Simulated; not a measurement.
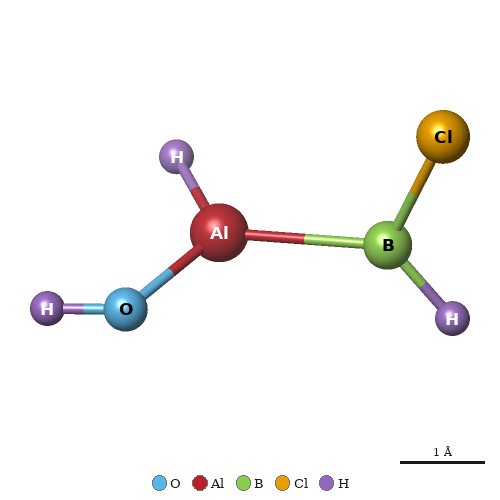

The picture shows a molecular structure as a ball-and-stick model.

Computed geometry: PBE0-D4/def2-TZVP optimisation. No frequency run is at hand to confirm it as a minimum.

> Count the atoms of each element.

AlBClH₃O, 7 atoms: 1 aluminium, 1 boron, 1 chlorine, 3 hydrogen and 1 oxygen.

> How many bonds of each kind are drawn?

1 Al–O, 1 Al–B, 1 O–H, 1 Al–H, 1 B–Cl, 1 B–H. Sticks follow a distance rule.

Cost: the PBE0-D4/def2-TZVP run behind this (7 atoms in its input) took 35 s of wall time on 2 threads of Arm Neoverse V1. The host was shared, so the time is rough. The program was a development build.
